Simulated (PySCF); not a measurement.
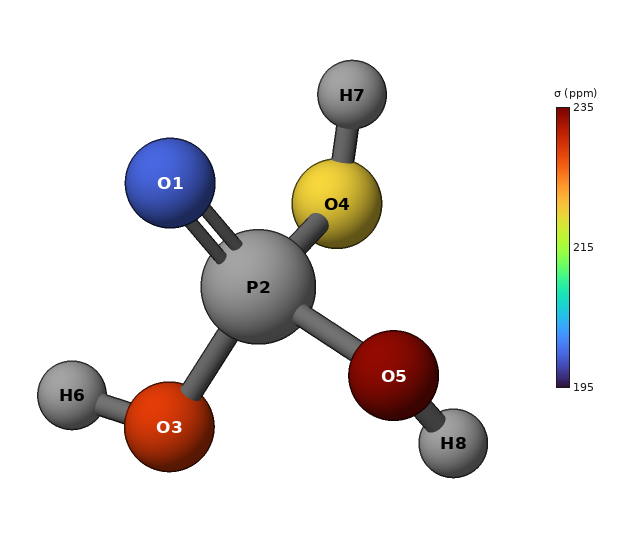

Atoms are coloured by their isotropic NMR shieldings (O only, the others grey). Computed geometry: PBE0-D3(BJ)/def2-TZVP optimisation. No frequency run is at hand to confirm it as a minimum. Method: GIAO ωB97X-D/pcSseg-2 NMR shielding, non-relativistic, gas phase (PySCF 2.14.0).

Q: Which O atom is the most shielded (lowest chemical shift)?

A: O5 (233.9 ppm).

Q: Which O atom is the least shielded (highest chemical shift)?

A: O1 (199.6 ppm).

Q: How wide is the range of O shifts?

A: 34.3 ppm.

Give the isotropic NMR shieldings of the O atoms atom by atom.

```csv
atom,σ (ppm)
O1,199.6
O3,229.1
O4,220.1
O5,233.9
```

Cost: the wB97X-D/pcSseg-2 NMR shielding run behind this (8 atoms in its input) took 21 s of wall time on one thread of Intel Xeon at 2.3 GHz, with a peak memory of 1.4 GiB. The host was shared with other jobs, which can slow a run.
